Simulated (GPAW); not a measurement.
# YRh₃B: crystal density minus free atoms

YRh₃B (space group Pm3̄m, No. 221), with a = 4.210 Å. Plotted is the density by PBE in GPAW (a 550 eV cutoff and 6 × 6 × 6 k-points) minus the superposed densities of free spherical atoms, in a plane that holds the shortest Rh–B distance. The cell and the atoms were relaxed with PBE first. Green marks more electrons than in the free atoms, pink fewer; grey discs hide the 0.65 Å about each nucleus in or near the plane. Values under −0.16 e/Å³, found near nuclei, share the last colour.

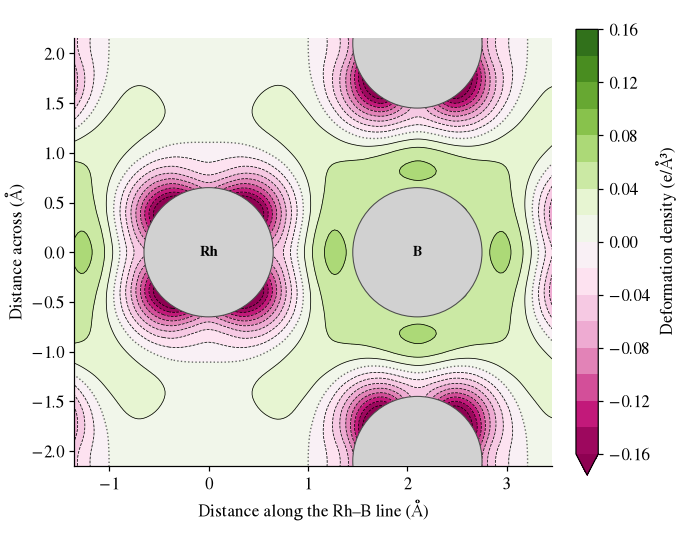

Rh and B are 2.10 Å apart. Along the line between them the deformation density peaks 0.86 Å from B, at 0.072 e/Å³; halfway it is 0.047 e/Å³. A shell of extra density surrounds B, while Rh is ringed by a deficit. Summed over the region nearest to each atom, the charges are B −0.39 e, Rh +0.07 e and Y +0.18 e (positive: electrons lost). In the whole cell, more than half an ångström from the nuclei, the deformation density runs from −0.261 to 0.153 e/Å³. The run says nothing on whether this crystal structure is the stable one.

Unless a measurement is named, the values are calculated.

The run (GPAW, SCF and density, PBE, YBRh3, 5 atoms, k-mesh 6×6×6, cutoff 550 eV) took 15 s on 4 MPI ranks of Intel Xeon Platinum 8488C (Sapphire Rapids), shared host.
